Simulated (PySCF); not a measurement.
# C3H5BrSi (SMILES CC#C[SiH2]Br): what the fields show

```xyz
10

C    -2.2617    0.0480    0.0372
C    -0.8238   -0.0618    0.0249
C     0.3779   -0.1614    0.0143
Si    2.2104   -0.2433   -0.0129
Br    2.9431    1.8474   -0.3163
H    -2.7016   -0.7558   -0.5530
H    -2.5630    1.0063   -0.3860
H    -2.6321   -0.0207    1.0599
H     2.7028   -0.9915   -1.1604
H     2.7570   -0.6624    1.2697
```

Geometry: GFN2-xTB.

Level of theory: PySCF 2.14.0, PBE/pcSseg-1 Br:x2c-TZVPall-2c, SCF density, gas phase, X2C.

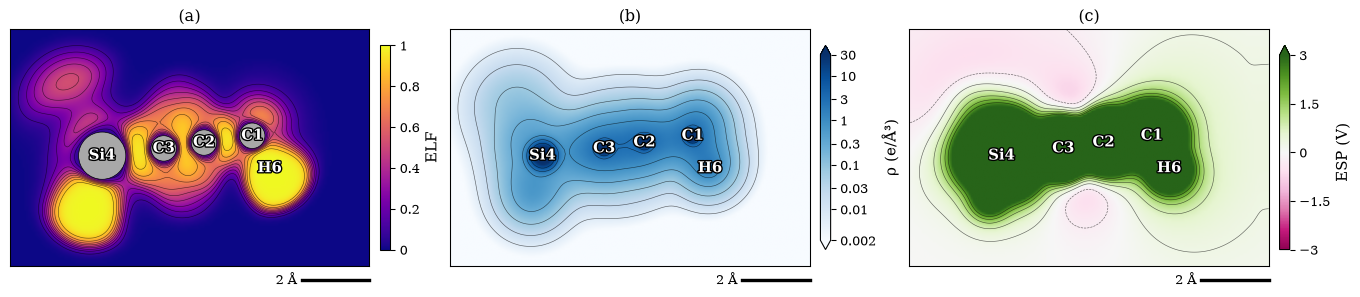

Figure 1. (a) ELF; (b) electron density; (c) electrostatic potential on the plane of atoms C2, C1 and H6. Grey discs cover the atomic cores in the ELF map.

What does the map show?

Answer.
- Atoms in the plane: C, Si and H.
- C–C (1.21 Å): ρ is about 2.7 e/Å³ halfway; the ELF peaks at about 0.85 between the atoms; a multiple bond.
- C–Si (1.83 Å): ρ at the midpoint is about 0.94 e/Å³; the ELF peaks at about 0.95 between the atoms, as expected for a covalent bond.
- C–H (1.09 Å): ρ is about 2 e/Å³ halfway; the ELF climbs to about 1 towards the hydrogen, as it does in any bond to H (an ordinary covalent bond to hydrogen).
- Outside the dense part of the molecule the potential is most negative (−0.7 V) near C3.

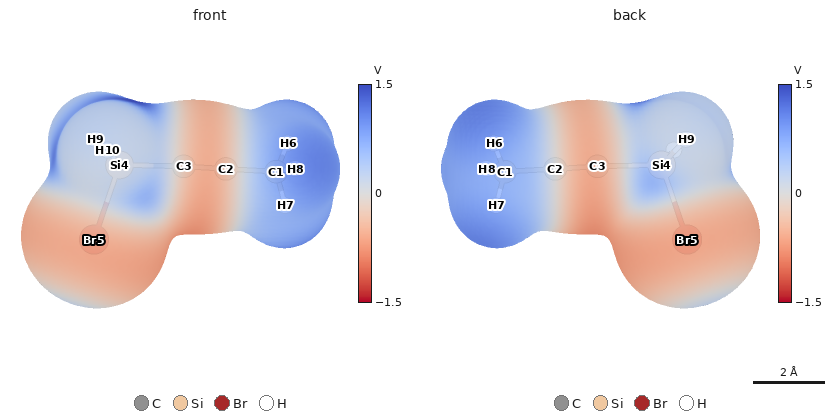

Figure 2. The electrostatic potential painted on the density surface at 0.002 e/bohr³, seen from the front and from behind; the colour scale runs from red (negative) to blue (positive).

Which sites attract a positive test charge, and which a negative one?

Answer. A positive charge is drawn to the negative regions and a negative charge to the positive ones. The most negative region (about −0.8 V, or −18 kcal/mol for a unit charge) lies over C2 and C3, the most positive (about +1.4 V, or +32 kcal/mol for a unit charge) over Si4. Br5 shows a σ-hole: about +0.2 V at the tip opposite its bond, against about −0.6 V, or −14 kcal/mol for a unit charge on its flanks.

What dipole moment does the calculation give?

Answer. Its dipole moment is 2.75 D.

Time and hardware: the PBE/pcSseg-1 Br:x2c-TZVPall-2c NMR shielding run behind this (10 atoms in its input) needed 58 s of wall time on one thread of Intel Xeon Platinum 8259CL, with a peak memory of 0.81 GiB. The host was shared with other jobs.
